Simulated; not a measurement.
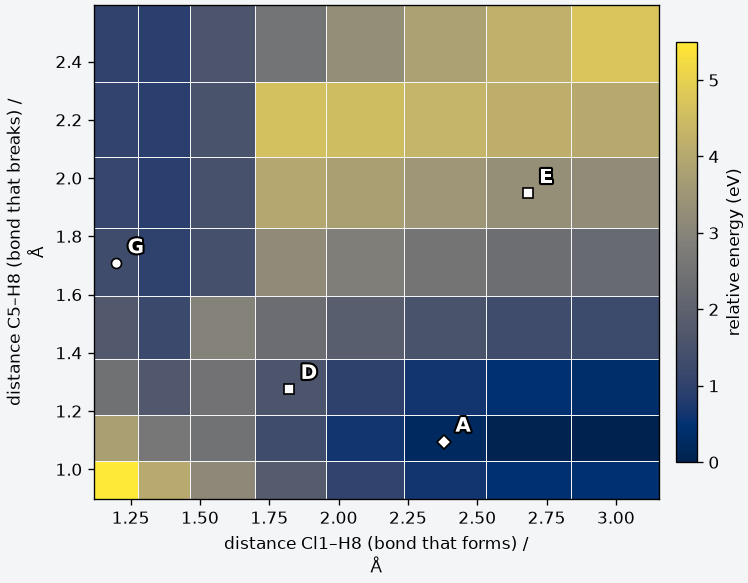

The reacting system C2H4Cl2 (fragments C₂H₄Cl₂ where the first distance is long, ClH + C₂H₃Cl where the second is long). The first coordinate is: distance Cl1–H8 (bond that forms); the second: distance C5–H8 (bond that breaks). Relaxed at each point: all other coordinates. Grid: 8 × 8 points. Points are written as (first, second). Energies: eV, counted from the lowest grid point. Energies and slopes of some neighbouring points disagree (a jump in structure or state, or too coarse a mesh). The reference is spin-restricted, so regions where a bond is pulled apart into radicals lie too high. Method: RKS r2SCAN-D4/def2-SVP.

In the figure: one coloured cell a grid point, lettered points.

Is D the lowest point of the computed grid?

No. D lies 1.58 eV above the lowest grid point, which is at (2.997 Å, 1.095 Å).

Rank the lettered points by energy, lowest first.

A (0.22 eV), G (1.31 eV), D (1.58 eV), E (3.32 eV).

Timing: the run behind this (8 atoms in its input) took 19 min of wall time on one thread of Arm Neoverse V2. Command: `dft run input.yaml --threads 1 --pin off --max-ram 2560MiB --backend cpu --events-out ev --progress --plain --runs-dir out`. The host was shared with other jobs. The program was a development build.
